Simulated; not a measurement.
System: the neutral thorium atom, configuration [Rn] 5f1 6d2 7s1 (open shells shared over both j by 2j + 1). Level of theory: Dirac Kohn-Sham, PBE, spin-unpolarised, spherical densities, point nucleus. Computed with the in-house radial solver.

```
Z 90
configuration [Rn] 5f1 6d2 7s1
relativity Dirac
functional pbe,pbe
spin unpolarised
j_filling average
nucleus point
c 137.035999084
```

Wanted: the number of electrons inside radius r (solid) and the radial density 4πr²ρ (dashed).

The count levels off at 90 electrons. Half of them lie within 0.348 bohr, 90 % within 1.57 bohr and 99 % within 4.53 bohr. The radial density has minima at 0.0186, 0.0767 and 0.215 bohr, where the count stands at 2.1, 10.9 and 30.1; these part the shells that the density resolves.

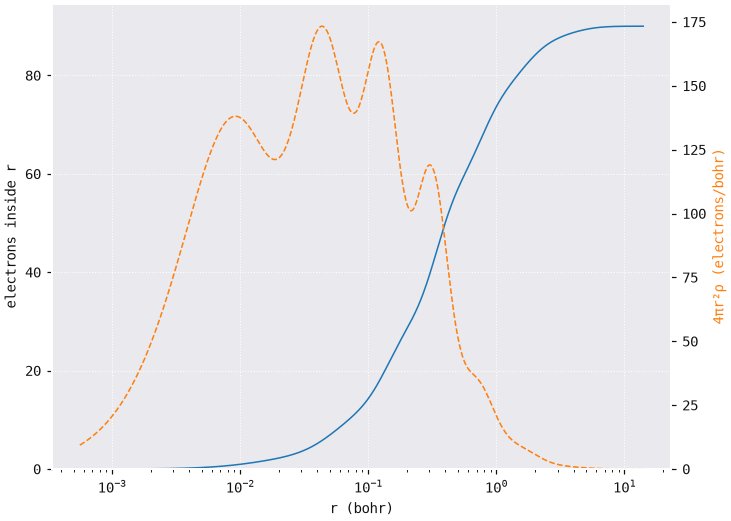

The run behind this needed 0.37 s of wall time on one thread (processor not recorded).
